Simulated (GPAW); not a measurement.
# Quasiparticle gap of BeSe (honeycomb monolayer) in GPAW, part 2 of 2

Wanted: ground state, empty states, screening and self-energy for BeSe (honeycomb monolayer).

GPAW 26.7.0; LDA and many-body steps on it, plane waves. Known limits of the many-body steps: not at the basis limit; no spin-orbit coupling.

So far. Step 3 (Ground state): The gap is indirect, with the least direct gap 0.04 eV higher. Step 4 (Empty states on the mesh, 12×12×1 mesh, 303 bands): On this mesh the gap is 3.844 eV.

## (5) Screening and self-energy, 12×12×1 mesh, 136 bands, screening to 60 eV

Now the one-shot GW correction: screening in the RPA, then the self-energy of the levels asked for.

This step: G0W0 on LDA, plane waves, PAW.

run.py reads:

```python
import json
import numpy as np
from gpaw.mpi import world
from gpaw.response.g0w0 import G0W0

gw = G0W0('full.gpw',
    filename='gw',
    kpts=[0, 9, 18],
    bands=(2, 6),
    ecut=60,
    nbands=136,
    truncation='2D',
    integrate_gamma='sphere',
    q0_correction=True,
    frequencies={'type': 'nonlinear', 'domega0': 0.15, 'omega2': 15.0},
    eta=0.1,
    nblocksmax=True)
gw.calculate()
res = {mode: {k: v for k, v in r.items() if k != 'sigma_eskwn'}
       for mode, r in gw.all_results.items()}

if world.rank == 0:
    with open('result.json', 'w') as f:
        json.dump(res, f, default=lambda x: x.tolist())
```

Command:

```console
mpirun -n 8 gpaw python run.py
```

Numbers of over 12 decimals in the logs are rounded to 6 here.

The log of the run:

```text
Using integrator: PointIntegrator
NonLinearFrequencyDescriptor(from 0.000 to 73.866 eV, 163 points)
Nonperiodic BCs:  [False False  True]
Using integrator: PointIntegrator
NonLinearFrequencyDescriptor(from 0.000 to 73.866 eV, 163 points)
Nonperiodic BCs:  [False False  True]
Applying analytical 2D correction to W:
    Evaluating Gamma point contribution to W on a 11x11x1 grid
  ___  _ _ _
 |   || | | |
 | | || | | |
 |__ ||_____|
 |___|

BZ k-points: Symmetries present (total): 6

  [... matrices ...]
144 k-points: 12 x 12 x 1 Monkhorst-Pack grid + [1/24,1/24,0.000000]
19 k-points in the irreducible part of the Brillouin zone
       k-points in crystal coordinates                weights
   0:    -0.00000000   -0.00000000    0.00000000          1/144
   1:     0.08333333   -0.00000000    0.00000000          6/144
   2:     0.16666667   -0.08333333    0.00000000          6/144
   3:     0.16666667   -0.00000000    0.00000000          6/144
   4:     0.25000000   -0.08333333    0.00000000         12/144
   5:     0.25000000   -0.00000000    0.00000000          6/144
   6:     0.33333333   -0.16666667    0.00000000          6/144
   7:     0.33333333   -0.08333333    0.00000000         12/144
   8:     0.33333333   -0.00000000    0.00000000          6/144
   9:     0.33333333    0.33333333    0.00000000          2/144
          ...
  18:     0.50000000    0.50000000    0.00000000          3/144

Distributing spins, k-points and bands (1 x 3 x 4) over 1 process
Number of blocks: 8

Quasi particle states:
k-points (IBZ indices): [0, 9, 18]
Band range: (2, 6)
  [... matrices ...]
Computational parameters:
Plane wave cut-off: 60 eV
Number of bands: 136
Coulomb cutoff: 2D
Broadening: 0.1 eV

fxc modes: GW
Kernel: RPA
Using full-frequency real axis integration
Summing all q:

Calculating screened Coulomb potential
2D Coulomb truncation
NonLinearFrequencyDescriptor(from 0.000 to 73.866 eV, 163 points)
Removing empty qpoint cache files...

Calculating chi0 body with:
    Ground state adapter containing:
    Number of spins: 1
    Number of kpoints: 144
    Number of irreducible kpoints: 19
    Number of completely occupied states: 4
    Number of partially occupied states: 4
    Occupied states memory: 1.884155 M / cpu

    Linear response parametrization:
    q_c: [-2.0816681711721685e-17, -2.0816681711721685e-17, 0.0]
    Number of frequency points: 163
    Planewave cutoff: 60.0
    Number of bands: 136
    Number of planewaves: 135
    Broadening (eta): 0.1
    comm.size: 8
    kncomm.size: 1
    blockcomm.size: 8

    Memory estimate of potentially large arrays:
        chi0_wGG: 5.666113 M / cpu
Integrating chi0 body.

Symmetries of q_c:
    Direct symmetries (Uq -> q): 6
    Indirect symmetries (TUq -> q): 6
In total 12 allowed symmetries.

  [... matrices ...]
19 groups of equivalent kpoints. 86.805556% reduction.

Integral kind: spectral function
Integrating chi0 head and wings.

Symmetries of q_c:
    Direct symmetries (Uq -> q): 6
    Indirect symmetries (TUq -> q): 6
In total 12 allowed symmetries.

  [... matrices ...]
19 groups of equivalent kpoints. 86.805556% reduction.

Integral kind: spectral function wings

Calculating chi0 body with:
    Ground state adapter containing:
    Number of spins: 1
    Number of kpoints: 144
    Number of irreducible kpoints: 19
    Number of completely occupied states: 4
    Number of partially occupied states: 4
[... the further q-points ...]

Results:
f:      Occupation numbers
eps:     KS-eigenvalues [eV]
vxc:     KS vxc [eV]
exx:     Exact exchange [eV]
sigma:   Self-energies [eV]
dsigma:  Self-energy derivatives
Z:       Renormalization factors
qp:      QP-energies [eV]

k-point 0 (0): (-0.000, -0.000, 0.000)                GW
band       f     eps     vxc     exx   sigma  dsigma       Z      qp
                                                                   GW
   2   1.000  -4.102 -15.553 -18.032   1.321  -0.258   0.795  -5.021
   3   1.000  -4.102 -15.553 -18.032   1.321  -0.258   0.795  -5.021
   4   0.000   0.717  -7.925  -4.251  -2.323  -0.190   0.840   1.852
   5   0.000   2.415  -6.934  -3.851  -2.032  -0.171   0.854   3.312

k-point 1 (9): (0.333, 0.333, 0.000)                GW
band       f     eps     vxc     exx   sigma  dsigma       Z      qp
                                                                   GW
   2   1.000  -7.459 -13.607 -17.756   2.310  -0.350   0.741  -8.821
   3   1.000  -3.582 -14.099 -16.747   1.270  -0.274   0.785  -4.663
   4   0.000   0.305  -8.576  -3.995  -3.026  -0.258   0.795   1.540
   5   0.000   3.824  -6.780  -2.797  -2.698  -0.231   0.812   4.867

k-point 2 (18): (0.500, 0.500, 0.000)                GW
band       f     eps     vxc     exx   sigma  dsigma       Z      qp
                                                                   GW
   2   1.000  -5.589 -14.559 -17.615   1.682  -0.286   0.778  -6.658
   3   1.000  -3.911 -13.554 -16.309   1.312  -0.279   0.782  -5.039
   4   0.000   0.262  -8.495  -4.175  -2.817  -0.243   0.805   1.471
   5   0.000   1.076 -11.184  -6.450  -2.959  -0.239   0.807   2.508
```

The job ended after 3.9 min (8 MPI ranks of AMD EPYC 7R43, shared host; peak memory 3.4 GiB; 31 min of CPU time).

Numbers from this step:

| Property | Result |
| --- | --- |
| G0W0 gap on the points computed | 6.134 eV |
| least direct G0W0 gap on the computed points | 6.204 eV |
| Z at the valence top | 0.7852 |
| Z at the conduction bottom | 0.8048 |
| starting gap on the mesh | 3.844 eV |
| k of the valence top | 0.3333, 0.3333, 0 |
| k of the conduction bottom | 0.5, 0.5, 0 |

The gap on the mesh goes from 3.84 eV to 6.13 eV, a correction of +2.29 eV.

Limits: finite bands, cutoff and mesh; no spin-orbit coupling. v1 is the top filled band, c1 the lowest empty one. Levels before and after the correction, in eV, zero at the valence-band top of each column:

|  | conduction bottom | valence top |
| --- | --- | --- |
| Kohn-Sham | 3.84 | 0.00 |
| G0W0 | 6.13 | 0.00 |

|  | level | energy (eV) |
| --- | --- | --- |
| Kohn-Sham | (0.333 0.333 0) v2 | -3.878 |
| Kohn-Sham | (0.333 0.333 0) v1 | 0.000 |
| Kohn-Sham | (0.333 0.333 0) c1 | 3.887 |
| Kohn-Sham | (0.333 0.333 0) c2 | 7.405 |
| Kohn-Sham | (0.5 0.5 0) v2 | -2.008 |
| Kohn-Sham | (0.5 0.5 0) v1 | -0.329 |
| Kohn-Sham | (0.5 0.5 0) c1 | 3.844 |
| Kohn-Sham | (0.5 0.5 0) c2 | 4.657 |
| G0W0 | (0.333 0.333 0) v2 | -4.158 |
| G0W0 | (0.333 0.333 0) v1 | 0.000 |
| G0W0 | (0.333 0.333 0) c1 | 6.204 |
| G0W0 | (0.333 0.333 0) c2 | 9.531 |
| G0W0 | (0.5 0.5 0) v2 | -1.995 |
| G0W0 | (0.5 0.5 0) v1 | -0.376 |
| G0W0 | (0.5 0.5 0) c1 | 6.134 |
| G0W0 | (0.5 0.5 0) c2 | 7.171 |

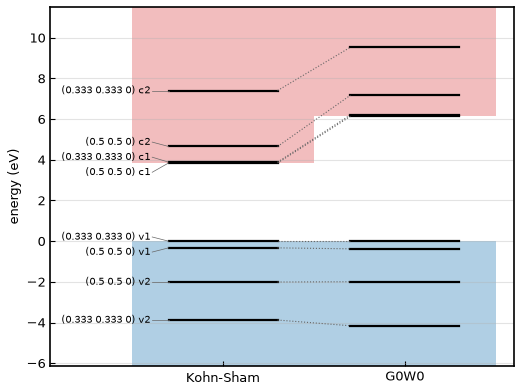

Levels before and after the correction. Shaded: valence and conduction bands.

## (6) Where the time went

Times are wall times on 8 MPI ranks of AMD EPYC 7R43, shared host, good to a factor of about two.

| step | time | share | memory (GiB) |
| --- | --- | --- | --- |
| relaxation | 31 s | 7 % | 1.7 |
| ground state | 7.1 s | 2 % | 1.3 |
| empty states on the mesh | 2.5 min | 36 % | 2.2 |
| screening and self-energy | 3.9 min | 56 % | 3.4 |

## (7) Results

| Property | Result |
| --- | --- |
| LDA gap | 3.84 eV, indirect (only 43 meV under the direct gap) |
| G0W0 gap on the mesh | 6.13 eV |
| GW settings | 12×12×1 mesh, 136 bands, screening to 60 eV, full frequency, Hilbert transform |
| known limits | not at the basis limit; no spin-orbit coupling |

In words: G0W0 moves the gap on the mesh from 3.84 eV to 6.13 eV (+2.29 eV), with Z of 0.79 and 0.80 at the edges. Only 3 of the mesh's irreducible points were corrected, so a valley elsewhere could overtake. The dearest step here is «screening and self-energy». Bands and cutoff are finite, so the gap is not at the basis limit. The miss can reach some tenths of an eV and take either sign; the mesh is an error of its own. These stock PAW sets were not made for GW; the filled d or f shell of Se lies in the frozen core, which bears on start and correction. In the G0W0 run levels were corrected at 3 k points alone, so a gap called «on the mesh» is the least over those, and an edge elsewhere would be missed. The many-body steps are scalar-relativistic: spin-orbit coupling is not in them.

[Paths, hosts, dates, memory and timing lines, banners, echoed tables and standing remarks are left out of the program output.]

[Logs are printed without paths, hosts, clocks, repeated set-up lines and the standing remarks that a program may print on its own settings, such as how far it seeks lower states.]

[Runs of the session that timed out or met a known fault of the program may be left out.]

[Hosts, paths, dates, database ids (printed as entryN), source tags and the programs' standing remarks are cut or masked in the printed files.]
